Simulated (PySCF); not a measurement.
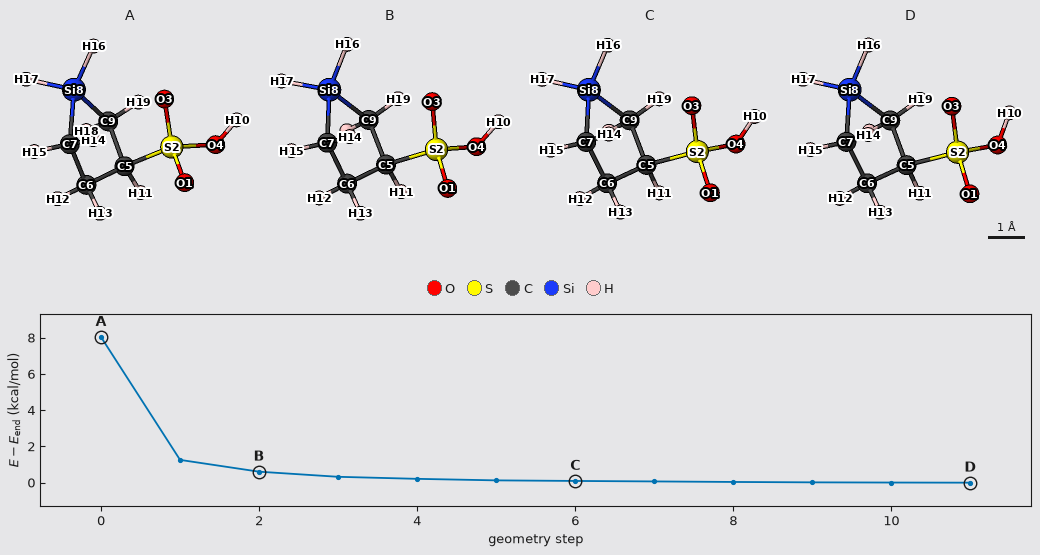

Frames of a relaxation of C4H10O3SSi, marked on the history of the run. A ball-and-stick model, seen from a free direction.

The start comes from GFN2-xTB. Its atoms were then displaced at random by about 0.01 Å.

All numbers below come from PBE0-D3(BJ)/def2-SVP geometry optimisation, gas phase (PySCF). 

> What happens along the run?

O1 moves most after the best rigid fit: 0.41 Å. Largest moves by element: O 0.41 Å, H 0.34 Å, S 0.22 Å, Si 0.13 Å, C 0.12 Å. Near-neighbour distances that change, for instance: O3–Si8 2.717 → 3.139 Å, S2–Si8 3.231 → 3.558 Å, S2–O4 1.661 → 1.630 Å, C5–H11 1.071 → 1.102 Å. Among the angles between lasting bonds that change: S2–C5–C9 104.0° → 109.9°, Si8–C9–H18 112.7° → 109.2°, O1–S2–C5 112.5° → 109.0°. Among other motions, torsion angles change about S2–O4 by about 30°. The energy falls by 8.04 kcal/mol in 11 geometry steps. From step 0 to 2: O3 moves most (0.25 Å), energy −7.43 kcal/mol. From step 2 to 6: O and H atoms move most (0.19 Å), energy −0.51 kcal/mol. From step 6 to 11: H10 moves most (0.21 Å), energy −0.10 kcal/mol.

| step | E − E(0), kcal/mol |
| --- | --- |
| 0 | 0.00 |
| 1 | -6.78 |
| 2 | -7.43 |
| 3 | -7.72 |
| 4 | -7.83 |
| 5 | -7.91 |
| 6 | -7.94 |
| 7 | -7.97 |
| 8 | -8.00 |
| 9 | -8.02 |
| 10 | -8.03 |
| 11 | -8.04 |

Cost: the PBE0-D3(BJ)/def2-SVP geometry optimisation behind this (19 atoms in its input) needed 7.1 min of wall time on one thread of Arm Neoverse N1, with a peak memory of 0.8 GiB. The host was shared with other jobs, which can slow a run.
